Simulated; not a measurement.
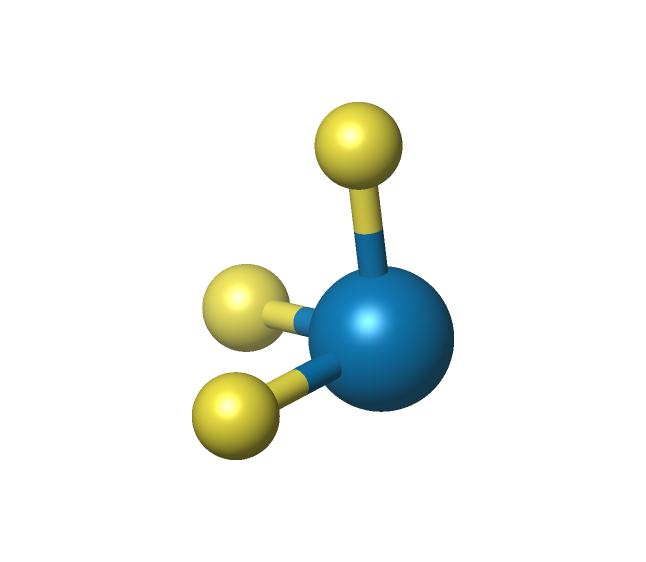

A ball-and-stick model of a molecule. Every bond is drawn as one stick, whatever its order. Colours: phosphorus blue, hydrogen yellow.

The computed structure is the end point of a PBE0-D4/def2-TZVP optimisation. No frequency run is at hand to confirm it as a minimum.

> What is the molecular formula?

PH3, 4 atoms: 1 phosphorus and 3 hydrogen.

> How many atoms are distinct by symmetry?

2: 1 P, 3 H.

> Count the bonded pairs by element.

3 P–H. Sticks follow a distance rule.

Timing: the PBE0-D4/def2-TZVP relaxation behind this (4 atoms in its input) took 1.3 s of wall time on 4 threads of Arm Neoverse N1. The host was shared, so the time is rough. The program was a development build.
